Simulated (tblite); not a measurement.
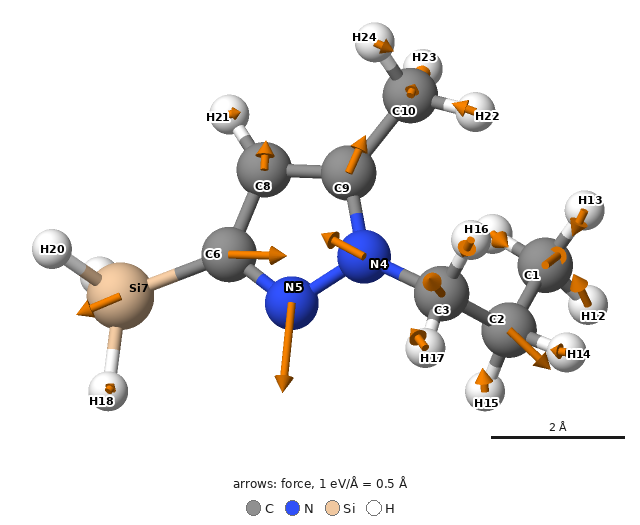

Starting geometry of C₇H₁₄N₂Si with the computed forces as orange arrows. The picture is a ball-and-stick view, seen face on.

These are results of GFN2-xTB geometry optimisation, gas phase (tblite), not measurements. 

Q: What follows when this structure is relaxed?

A: It isn't relaxed: the largest force vector, on an N atom, is 2.81 eV/Å. The final displacements have little in common with the starting forces (cosine between the two patterns 0.14). The atom that moves furthest after the best rigid fit is an H atom (1.31 Å). Largest moves by element: H 1.31 Å, C 0.37 Å, Si 0.23 Å, N 0.17 Å. Near-neighbour distances that change, for instance: C–C 1.489 → 1.532 Å, C–Si 1.827 → 1.869 Å, C–H 1.132 → 1.092 Å, C–C 1.387 → 1.409 Å. Bond angles that change, for instance: H–C–H 103.1° → 109.1°, C–C–C 124.4° → 130.3°, N–N–C 112.8° → 107.0°. Among other motions, torsion angles change about C–C by about 60°, C–N by about 20°. The energy falls by 13.1 kcal/mol in 155 geometry steps.

Time and hardware: the GFN2-xTB geometry optimisation behind this (24 atoms in its input) needed 1.6 s of wall time on one thread of Arm Neoverse V1, with a peak memory of 0.18 GiB. The host was shared with other jobs, which can slow a run.
